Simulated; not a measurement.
**Molecular dynamics, with input and output: AlH₅O (part 1 of 3)**

- system: AlH₅O
- method: RKS r2SCAN-D4/def2-mTZVP

It belongs to a series of runs on one base structure; here: dynamics from the highest image of the converged band. Figures and captions count atoms from 1; the log counts them from 0 in places.

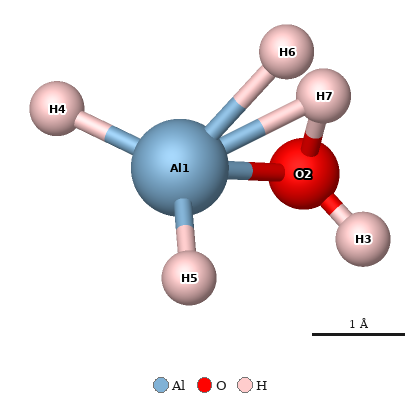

Figure 1. The structure as given in the input (ball-and-stick view, seen at a tilt; atoms are numbered from 1 in the order of the input). Sticks mark near contacts. Bond lengths as drawn: Al–H 1.58 to 1.80 Å, Al–O 1.88 Å and H–O 0.97 to 1.25 Å.

The input
```yaml
crystal:
  periodic: [false, false, false]
  atoms:
    - { symbol: Al, position_ang: [0.011799, 0.218986, 0.016391] }
    - { symbol: O, position_ang: [0.026127, -0.002953, 1.882119] }
    - { symbol: H, position_ang: [-0.817585, -0.230927, 2.298854] }
    - { symbol: H, position_ang: [1.39759, -0.120179, -0.66274] }
    - { symbol: H, position_ang: [-1.415754, -0.07282, -0.610285] }
    - { symbol: H, position_ang: [0.0399, 1.860157, 0.700483] }
    - { symbol: H, position_ang: [-0.003575, 1.195036, 1.531077] }
basis:
  gaussian: { orbitals: def2-mTZVP }
hamiltonian:
  xc: r2scan
  dispersion: d4
md:
  timestep: 0.5
  n_steps: 200
  ensemble: nve
  temperature: 300.0
  initial_velocities: maxwell_boltzmann
  seed: 10214
```

Machine: 1 thread of AMD EPYC (Zen 3), 32 GiB of memory available, shared host.

Command:
```bash
dft run input.yaml --threads 1 --pin off --max-ram 2048MiB --backend cpu --events-out ev --progress --plain --runs-dir out
```

The program's output
```
Engine: dft, x86_64-unknown-linux-gnu
Functional definition: r2SCAN
  parameter k0 = 0.174
  parameter k1 = 0.065
  parameter a1 = 4.9479
  exchange = r2scan_x(k0 = k0, k1 = k1, a1 = a1)
  correlation = r2scan_c
603 factors; their error is unknown
mean field evaluation 1: about -8718.7240 eV, gradient 5.5e1 eV
mean field evaluation 2: about -8699.9941 eV, gradient 1.1e2 eV
mean field evaluation 4: about -8723.5929 eV, gradient 2.0e0 eV
mean field evaluation 8: about -8723.5868 eV, gradient 1.5e-2 eV
mean field -8723.58680382 eV, -320.5859019807 hartree, gradient 2.9e-5 eV, S^2 0.000000; 0 other end points of the search recorded, 0 dependent functions left out
the calculation of the forces begins
reference -8723.58681569 eV, -320.5859024172 hartree; 13, 13 occupied and 48, 48 virtual orbitals, 603 factors
md step     0: t =     0.00 fs  T =   300.0 K  F+E_penalty+E_count = -8723.60437599 eV  E_kin = 0.193890 eV  conserved = -8723.41048599 eV  (23 SCF iters)
these checks for a lower state are left out or cut short: starts, cluster_reference, orbital_swaps, neighbouring_geometries, increment
603 factors; their error is unknown
mean field evaluation 16: about -8723.5978 eV, gradient 3.8e-3 eV
mean field -8723.57879850 eV, -320.5856077907 hartree, gradient 1.7e-5 eV, S^2 0.000000; 0 other end points of the search recorded, 0 dependent functions left out
the calculation of the forces begins
reference -8723.57881039 eV, -320.5856082277 hartree; 13, 13 occupied and 48, 48 virtual orbitals, 603 factors
md step     1: t =     0.50 fs  T =   288.1 K  F+E_penalty+E_count = -8723.59639231 eV  E_kin = 0.186209 eV  conserved = -8723.41018290 eV  (26 SCF iters)
[... from here on the SCF iterations and repeated set-up lines of each step are left out, up to the last step ...]
md step     2: t =     1.00 fs  T =   258.7 K  F+E_penalty+E_count = -8723.57687692 eV  E_kin = 0.167207 eV  conserved = -8723.40966943 eV  (26 SCF iters)
md step     3: t =     1.50 fs  T =   223.4 K  F+E_penalty+E_count = -8723.55358648 eV  E_kin = 0.144415 eV  conserved = -8723.40917156 eV  (26 SCF iters)
md step     4: t =     2.00 fs  T =   194.1 K  F+E_penalty+E_count = -8723.53427815 eV  E_kin = 0.125444 eV  conserved = -8723.40883457 eV  (27 SCF iters)
md step     5: t =     2.50 fs  T =   178.8 K  F+E_penalty+E_count = -8723.52429545 eV  E_kin = 0.115568 eV  conserved = -8723.40872738 eV  (27 SCF iters)
md step     6: t =     3.00 fs  T =   180.3 K  F+E_penalty+E_count = -8723.52536198 eV  E_kin = 0.116497 eV  conserved = -8723.40886537 eV  (27 SCF iters)
md step     7: t =     3.50 fs  T =   195.1 K  F+E_penalty+E_count = -8723.53530939 eV  E_kin = 0.126092 eV  conserved = -8723.40921700 eV  (27 SCF iters)
md step     8: t =     4.00 fs  T =   215.0 K  F+E_penalty+E_count = -8723.54865158 eV  E_kin = 0.138964 eV  conserved = -8723.40968782 eV  (27 SCF iters)
md step     9: t =     4.50 fs  T =   229.2 K  F+E_penalty+E_count = -8723.55820927 eV  E_kin = 0.148108 eV  conserved = -8723.41010078 eV  (27 SCF iters)
md step    10: t =     5.00 fs  T =   228.6 K  F+E_penalty+E_count = -8723.55798406 eV  E_kin = 0.147765 eV  conserved = -8723.41021897 eV  (27 SCF iters)
md step    11: t =     5.50 fs  T =   211.8 K  F+E_penalty+E_count = -8723.54676279 eV  E_kin = 0.136890 eV  conserved = -8723.40987273 eV  (27 SCF iters)
md step    12: t =     6.00 fs  T =   187.6 K  F+E_penalty+E_count = -8723.53043276 eV  E_kin = 0.121267 eV  conserved = -8723.40916559 eV  (27 SCF iters)
md step    13: t =     6.50 fs  T =   172.6 K  F+E_penalty+E_count = -8723.52007791 eV  E_kin = 0.111533 eV  conserved = -8723.40854451 eV  (27 SCF iters)
md step    14: t =     7.00 fs  T =   180.6 K  F+E_penalty+E_count = -8723.52518808 eV  E_kin = 0.116694 eV  conserved = -8723.40849439 eV  (27 SCF iters)
md step    15: t =     7.50 fs  T =   212.8 K  F+E_penalty+E_count = -8723.54658884 eV  E_kin = 0.137523 eV  conserved = -8723.40906633 eV  (27 SCF iters)
md step    16: t =     8.00 fs  T =   256.7 K  F+E_penalty+E_count = -8723.57569834 eV  E_kin = 0.165877 eV  conserved = -8723.40982114 eV  (27 SCF iters)
md step    17: t =     8.50 fs  T =   294.9 K  F+E_penalty+E_count = -8723.60088994 eV  E_kin = 0.190624 eV  conserved = -8723.41026632 eV  (25 SCF iters)
md step    18: t =     9.00 fs  T =   316.7 K  F+E_penalty+E_count = -8723.61488920 eV  E_kin = 0.204661 eV  conserved = -8723.41022794 eV  (27 SCF iters)
md step    19: t =     9.50 fs  T =   321.7 K  F+E_penalty+E_count = -8723.61772146 eV  E_kin = 0.207883 eV  conserved = -8723.40983882 eV  (27 SCF iters)
md step    20: t =    10.00 fs  T =   318.2 K  F+E_penalty+E_count = -8723.61500820 eV  E_kin = 0.205673 eV  conserved = -8723.40933507 eV  (27 SCF iters)
md step    21: t =    10.50 fs  T =   318.0 K  F+E_penalty+E_count = -8723.61443107 eV  E_kin = 0.205523 eV  conserved = -8723.40890826 eV  (27 SCF iters)
md step    22: t =    11.00 fs  T =   331.1 K  F+E_penalty+E_count = -8723.62266560 eV  E_kin = 0.213999 eV  conserved = -8723.40866691 eV  (27 SCF iters)
md step    23: t =    11.50 fs  T =   363.4 K  F+E_penalty+E_count = -8723.64353507 eV  E_kin = 0.234880 eV  conserved = -8723.40865504 eV  (27 SCF iters)
md step    24: t =    12.00 fs  T =   415.2 K  F+E_penalty+E_count = -8723.67722947 eV  E_kin = 0.268358 eV  conserved = -8723.40887192 eV  (27 SCF iters)
md step    25: t =    12.50 fs  T =   481.3 K  F+E_penalty+E_count = -8723.72033112 eV  E_kin = 0.311061 eV  conserved = -8723.40927050 eV  (27 SCF iters)
md step    26: t =    13.00 fs  T =   552.3 K  F+E_penalty+E_count = -8723.76666378 eV  E_kin = 0.356927 eV  conserved = -8723.40973682 eV  (27 SCF iters)
md step    27: t =    13.50 fs  T =   617.6 K  F+E_penalty+E_count = -8723.80922877 eV  E_kin = 0.399153 eV  conserved = -8723.41007614 eV  (27 SCF iters)
md step    28: t =    14.00 fs  T =   670.3 K  F+E_penalty+E_count = -8723.84329898 eV  E_kin = 0.433233 eV  conserved = -8723.41006555 eV  (27 SCF iters)
md step    29: t =    14.50 fs  T =   711.9 K  F+E_penalty+E_count = -8723.86970767 eV  E_kin = 0.460091 eV  conserved = -8723.40961682 eV  (27 SCF iters)
md step    30: t =    15.00 fs  T =   753.3 K  F+E_penalty+E_count = -8723.89584307 eV  E_kin = 0.486878 eV  conserved = -8723.40896538 eV  (27 SCF iters)
md step    31: t =    15.50 fs  T =   809.5 K  F+E_penalty+E_count = -8723.93180693 eV  E_kin = 0.523189 eV  conserved = -8723.40861812 eV  (27 SCF iters, 3 dispersion substeps)
md step    32: t =    16.00 fs  T =   888.1 K  F+E_penalty+E_count = -8723.98289537 eV  E_kin = 0.573974 eV  conserved = -8723.40892090 eV  (27 SCF iters, 3 dispersion substeps)
md step    33: t =    16.50 fs  T =   982.5 K  F+E_penalty+E_count = -8724.04464063 eV  E_kin = 0.634960 eV  conserved = -8723.40968065 eV  (27 SCF iters, 3 dispersion substeps)
md step    34: t =    17.00 fs  T =  1075.7 K  F+E_penalty+E_count = -8724.10558727 eV  E_kin = 0.695227 eV  conserved = -8723.41036029 eV  (27 SCF iters, 3 dispersion substeps)
md step    35: t =    17.50 fs  T =  1152.1 K  F+E_penalty+E_count = -8724.15518076 eV  E_kin = 0.744610 eV  conserved = -8723.41057062 eV  (27 SCF iters, 3 dispersion substeps)
md step    36: t =    18.00 fs  T =  1206.0 K  F+E_penalty+E_count = -8724.18972842 eV  E_kin = 0.779418 eV  conserved = -8723.41030997 eV  (25 SCF iters, 3 dispersion substeps)
md step    37: t =    18.50 fs  T =  1242.3 K  F+E_penalty+E_count = -8724.21274141 eV  E_kin = 0.802910 eV  conserved = -8723.40983092 eV  (27 SCF iters, 3 dispersion substeps)
md step    38: t =    19.00 fs  T =  1271.8 K  F+E_penalty+E_count = -8724.23137408 eV  E_kin = 0.821990 eV  conserved = -8723.40938428 eV  (27 SCF iters, 3 dispersion substeps)
md step    39: t =    19.50 fs  T =  1305.1 K  F+E_penalty+E_count = -8724.25256572 eV  E_kin = 0.843463 eV  conserved = -8723.40910314 eV  (27 SCF iters, 3 dispersion substeps)
md step    40: t =    20.00 fs  T =  1348.9 K  F+E_penalty+E_count = -8724.28079833 eV  E_kin = 0.871775 eV  conserved = -8723.40902320 eV  (27 SCF iters, 3 dispersion substeps)
md step    41: t =    20.50 fs  T =  1405.3 K  F+E_penalty+E_count = -8724.31737322 eV  E_kin = 0.908233 eV  conserved = -8723.40914041 eV  (26 SCF iters, 3 dispersion substeps)
md step    42: t =    21.00 fs  T =  1471.4 K  F+E_penalty+E_count = -8724.36041729 eV  E_kin = 0.950978 eV  conserved = -8723.40943940 eV  (26 SCF iters, 3 dispersion substeps)
md step    43: t =    21.50 fs  T =  1540.0 K  F+E_penalty+E_count = -8724.40519677 eV  E_kin = 0.995324 eV  conserved = -8723.40987242 eV  (26 SCF iters, 3 dispersion substeps)
md step    44: t =    22.00 fs  T =  1601.0 K  F+E_penalty+E_count = -8724.44502282 eV  E_kin = 1.034710 eV  conserved = -8723.41031280 eV  (26 SCF iters, 3 dispersion substeps)
md step    45: t =    22.50 fs  T =  1644.4 K  F+E_penalty+E_count = -8724.47334811 eV  E_kin = 1.062799 eV  conserved = -8723.41054936 eV  (26 SCF iters, 3 dispersion substeps)
md step    46: t =    23.00 fs  T =  1665.9 K  F+E_penalty+E_count = -8724.48704188 eV  E_kin = 1.076667 eV  conserved = -8723.41037481 eV  (26 SCF iters, 3 dispersion substeps)
md step    47: t =    23.50 fs  T =  1670.3 K  F+E_penalty+E_count = -8724.48930700 eV  E_kin = 1.079506 eV  conserved = -8723.40980082 eV  (26 SCF iters, 3 dispersion substeps)
md step    48: t =    24.00 fs  T =  1671.0 K  F+E_penalty+E_count = -8724.48914448 eV  E_kin = 1.079944 eV  conserved = -8723.40920053 eV  (26 SCF iters, 3 dispersion substeps)
md step    49: t =    24.50 fs  T =  1681.2 K  F+E_penalty+E_count = -8724.49562463 eV  E_kin = 1.086541 eV  conserved = -8723.40908356 eV  (27 SCF iters, 3 dispersion substeps)
md step    50: t =    25.00 fs  T =  1703.4 K  F+E_penalty+E_count = -8724.51052343 eV  E_kin = 1.100937 eV  conserved = -8723.40958627 eV  (27 SCF iters, 3 dispersion substeps)
md step    51: t =    25.50 fs  T =  1726.9 K  F+E_penalty+E_count = -8724.52638460 eV  E_kin = 1.116064 eV  conserved = -8723.41032061 eV  (26 SCF iters, 3 dispersion substeps)
md step    52: t =    26.00 fs  T =  1734.9 K  F+E_penalty+E_count = -8724.53207470 eV  E_kin = 1.121283 eV  conserved = -8723.41079209 eV  (26 SCF iters, 3 dispersion substeps)
md step    53: t =    26.50 fs  T =  1716.4 K  F+E_penalty+E_count = -8724.52013124 eV  E_kin = 1.109329 eV  conserved = -8723.41080257 eV  (26 SCF iters, 3 dispersion substeps)
md step    54: t =    27.00 fs  T =  1670.4 K  F+E_penalty+E_count = -8724.49003358 eV  E_kin = 1.079580 eV  conserved = -8723.41045377 eV  (26 SCF iters, 3 dispersion substeps)
md step    55: t =    27.50 fs  T =  1604.6 K  F+E_penalty+E_count = -8724.44698727 eV  E_kin = 1.037046 eV  conserved = -8723.40994093 eV  (25 SCF iters, 3 dispersion substeps)
md step    56: t =    28.00 fs  T =  1531.1 K  F+E_penalty+E_count = -8724.39899899 eV  E_kin = 0.989569 eV  conserved = -8723.40942958 eV  (26 SCF iters, 3 dispersion substeps)
md step    57: t =    28.50 fs  T =  1462.3 K  F+E_penalty+E_count = -8724.35416107 eV  E_kin = 0.945108 eV  conserved = -8723.40905279 eV  (26 SCF iters, 3 dispersion substeps)
md step    58: t =    29.00 fs  T =  1407.3 K  F+E_penalty+E_count = -8724.31844909 eV  E_kin = 0.909536 eV  conserved = -8723.40891305 eV  (27 SCF iters, 3 dispersion substeps)
md step    59: t =    29.50 fs  T =  1369.3 K  F+E_penalty+E_count = -8724.29405060 eV  E_kin = 0.884982 eV  conserved = -8723.40906852 eV  (26 SCF iters, 3 dispersion substeps)
md step    60: t =    30.00 fs  T =  1344.6 K  F+E_penalty+E_count = -8724.27849858 eV  E_kin = 0.869005 eV  conserved = -8723.40949312 eV  (26 SCF iters, 3 dispersion substeps)
md step    61: t =    30.50 fs  T =  1323.2 K  F+E_penalty+E_count = -8724.26523265 eV  E_kin = 0.855204 eV  conserved = -8723.41002877 eV  (26 SCF iters, 3 dispersion substeps)
md step    62: t =    31.00 fs  T =  1293.4 K  F+E_penalty+E_count = -8724.24626778 eV  E_kin = 0.835898 eV  conserved = -8723.41036952 eV  (26 SCF iters, 3 dispersion substeps)
md step    63: t =    31.50 fs  T =  1248.3 K  F+E_penalty+E_count = -8724.21696576 eV  E_kin = 0.806781 eV  conserved = -8723.41018483 eV  (26 SCF iters, 3 dispersion substeps)
md step    64: t =    32.00 fs  T =  1193.5 K  F+E_penalty+E_count = -8724.18080879 eV  E_kin = 0.771387 eV  conserved = -8723.40942180 eV  (26 SCF iters, 3 dispersion substeps)
md step    65: t =    32.50 fs  T =  1146.9 K  F+E_penalty+E_count = -8724.14975976 eV  E_kin = 0.741227 eV  conserved = -8723.40853308 eV  (26 SCF iters, 3 dispersion substeps)
md step    66: t =    33.00 fs  T =  1128.0 K  F+E_penalty+E_count = -8724.13724036 eV  E_kin = 0.729012 eV  conserved = -8723.40822870 eV  (26 SCF iters, 3 dispersion substeps)
md step    67: t =    33.50 fs  T =  1143.5 K  F+E_penalty+E_count = -8724.14779418 eV  E_kin = 0.739019 eV  conserved = -8723.40877512 eV  (26 SCF iters, 3 dispersion substeps)
md step    68: t =    34.00 fs  T =  1181.4 K  F+E_penalty+E_count = -8724.17322769 eV  E_kin = 0.763510 eV  conserved = -8723.40971721 eV  (26 SCF iters, 3 dispersion substeps)
md step    69: t =    34.50 fs  T =  1220.4 K  F+E_penalty+E_count = -8724.19912639 eV  E_kin = 0.788745 eV  conserved = -8723.41038127 eV  (26 SCF iters, 3 dispersion substeps)
md step    70: t =    35.00 fs  T =  1244.6 K  F+E_penalty+E_count = -8724.21485476 eV  E_kin = 0.804405 eV  conserved = -8723.41045005 eV  (26 SCF iters, 3 dispersion substeps)
md step    71: t =    35.50 fs  T =  1251.2 K  F+E_penalty+E_count = -8724.21871036 eV  E_kin = 0.808676 eV  conserved = -8723.41003388 eV  (26 SCF iters, 3 dispersion substeps)
md step    72: t =    36.00 fs  T =  1249.0 K  F+E_penalty+E_count = -8724.21665373 eV  E_kin = 0.807221 eV  conserved = -8723.40943318 eV  (26 SCF iters, 3 dispersion substeps)
md step    73: t =    36.50 fs  T =  1251.6 K  F+E_penalty+E_count = -8724.21784123 eV  E_kin = 0.808915 eV  conserved = -8723.40892645 eV  (26 SCF iters, 3 dispersion substeps)
md step    74: t =    37.00 fs  T =  1271.0 K  F+E_penalty+E_count = -8724.23016322 eV  E_kin = 0.821463 eV  conserved = -8723.40870037 eV  (26 SCF iters, 3 dispersion substeps)
md step    75: t =    37.50 fs  T =  1312.6 K  F+E_penalty+E_count = -8724.25715297 eV  E_kin = 0.848313 eV  conserved = -8723.40883960 eV  (24 SCF iters, 3 dispersion substeps)
md step    76: t =    38.00 fs  T =  1372.8 K  F+E_penalty+E_count = -8724.29656657 eV  E_kin = 0.887240 eV  conserved = -8723.40932609 eV  (26 SCF iters, 3 dispersion substeps)
md step    77: t =    38.50 fs  T =  1440.0 K  F+E_penalty+E_count = -8724.34071383 eV  E_kin = 0.930689 eV  conserved = -8723.41002501 eV  (26 SCF iters, 3 dispersion substeps)
md step    78: t =    39.00 fs  T =  1497.8 K  F+E_penalty+E_count = -8724.37873287 eV  E_kin = 0.968060 eV  conserved = -8723.41067273 eV  (26 SCF iters, 3 dispersion substeps)
md step    79: t =    39.50 fs  T =  1531.8 K  F+E_penalty+E_count = -8724.40090525 eV  E_kin = 0.989996 eV  conserved = -8723.41090947 eV  (26 SCF iters, 3 dispersion substeps)
md step    80: t =    40.00 fs  T =  1537.5 K  F+E_penalty+E_count = -8724.40414316 eV  E_kin = 0.993661 eV  conserved = -8723.41048240 eV  (26 SCF iters, 3 dispersion substeps)
md step    81: t =    40.50 fs  T =  1525.5 K  F+E_penalty+E_count = -8724.39548274 eV  E_kin = 0.985931 eV  conserved = -8723.40955133 eV  (26 SCF iters, 3 dispersion substeps)
md step    82: t =    41.00 fs  T =  1517.0 K  F+E_penalty+E_count = -8724.38921505 eV  E_kin = 0.980446 eV  conserved = -8723.40876895 eV  (26 SCF iters, 3 dispersion substeps)
md step    83: t =    41.50 fs  T =  1529.1 K  F+E_penalty+E_count = -8724.39705341 eV  E_kin = 0.988268 eV  conserved = -8723.40878576 eV  (26 SCF iters, 3 dispersion substeps)
md step    84: t =    42.00 fs  T =  1561.3 K  F+E_penalty+E_count = -8724.41866407 eV  E_kin = 1.009074 eV  conserved = -8723.40959036 eV  (26 SCF iters, 3 dispersion substeps)
md step    85: t =    42.50 fs  T =  1595.7 K  F+E_penalty+E_count = -8724.44181371 eV  E_kin = 1.031287 eV  conserved = -8723.41052654 eV  (26 SCF iters, 3 dispersion substeps)
md step    86: t =    43.00 fs  T =  1610.6 K  F+E_penalty+E_count = -8724.45191005 eV  E_kin = 1.040950 eV  conserved = -8723.41095974 eV  (26 SCF iters, 3 dispersion substeps)
md step    87: t =    43.50 fs  T =  1595.0 K  F+E_penalty+E_count = -8724.44159953 eV  E_kin = 1.030857 eV  conserved = -8723.41074239 eV  (26 SCF iters, 3 dispersion substeps)
md step    88: t =    44.00 fs  T =  1552.5 K  F+E_penalty+E_count = -8724.41347666 eV  E_kin = 1.003357 eV  conserved = -8723.41011984 eV  (26 SCF iters, 3 dispersion substeps)
md step    89: t =    44.50 fs  T =  1496.6 K  F+E_penalty+E_count = -8724.37671325 eV  E_kin = 0.967279 eV  conserved = -8723.40943381 eV  (26 SCF iters, 3 dispersion substeps)
md step    90: t =    45.00 fs  T =  1443.4 K  F+E_penalty+E_count = -8724.34183144 eV  E_kin = 0.932894 eV  conserved = -8723.40893724 eV  (26 SCF iters, 3 dispersion substeps)
md step    91: t =    45.50 fs  T =  1404.7 K  F+E_penalty+E_count = -8724.31659787 eV  E_kin = 0.907842 eV  conserved = -8723.40875560 eV  (26 SCF iters, 3 dispersion substeps)
md step    92: t =    46.00 fs  T =  1384.8 K  F+E_penalty+E_count = -8724.30387649 eV  E_kin = 0.894970 eV  conserved = -8723.40890614 eV  (26 SCF iters, 3 dispersion substeps)
md step    93: t =    46.50 fs  T =  1380.1 K  F+E_penalty+E_count = -8724.30126907 eV  E_kin = 0.891948 eV  conserved = -8723.40932152 eV  (26 SCF iters, 3 dispersion substeps)
md step    94: t =    47.00 fs  T =  1380.8 K  F+E_penalty+E_count = -8724.30225537 eV  E_kin = 0.892408 eV  conserved = -8723.40984751 eV  (25 SCF iters, 3 dispersion substeps)
md step    95: t =    47.50 fs  T =  1374.7 K  F+E_penalty+E_count = -8724.29874142 eV  E_kin = 0.888488 eV  conserved = -8723.41025327 eV  (26 SCF iters, 3 dispersion substeps)
md step    96: t =    48.00 fs  T =  1353.0 K  F+E_penalty+E_count = -8724.28475903 eV  E_kin = 0.874471 eV  conserved = -8723.41028771 eV  (27 SCF iters, 3 dispersion substeps)
md step    97: t =    48.50 fs  T =  1315.9 K  F+E_penalty+E_count = -8724.26027688 eV  E_kin = 0.850453 eV  conserved = -8723.40982416 eV  (26 SCF iters, 3 dispersion substeps)
md step    98: t =    49.00 fs  T =  1274.6 K  F+E_penalty+E_count = -8724.23282122 eV  E_kin = 0.823767 eV  conserved = -8723.40905464 eV  (26 SCF iters, 3 dispersion substeps)
md step    99: t =    49.50 fs  T =  1246.7 K  F+E_penalty+E_count = -8724.21422828 eV  E_kin = 0.805728 eV  conserved = -8723.40850020 eV  (26 SCF iters, 3 dispersion substeps)
md step   100: t =    50.00 fs  T =  1244.3 K  F+E_penalty+E_count = -8724.21280916 eV  E_kin = 0.804183 eV  conserved = -8723.40862581 eV  (26 SCF iters, 3 dispersion substeps)
md step   101: t =    50.50 fs  T =  1264.5 K  F+E_penalty+E_count = -8724.22663902 eV  E_kin = 0.817274 eV  conserved = -8723.40936514 eV  (26 SCF iters, 3 dispersion substeps)
md step   102: t =    51.00 fs  T =  1291.1 K  F+E_penalty+E_count = -8724.24457660 eV  E_kin = 0.834413 eV  conserved = -8723.41016341 eV  (26 SCF iters, 3 dispersion substeps)
md step   103: t =    51.50 fs  T =  1305.6 K  F+E_penalty+E_count = -8724.25433484 eV  E_kin = 0.843819 eV  conserved = -8723.41051582 eV  (26 SCF iters, 3 dispersion substeps)
md step   104: t =    52.00 fs  T =  1299.3 K  F+E_penalty+E_count = -8724.25009411 eV  E_kin = 0.839768 eV  conserved = -8723.41032651 eV  (26 SCF iters, 3 dispersion substeps)
```

The r2SCAN-D4/def2-mTZVP dynamics run behind this (7 atoms in its input) took 5.6 min of wall time on one thread of AMD EPYC 7R43 (Zen 3). The machine was shared, so the time is rough. The program was a development build.
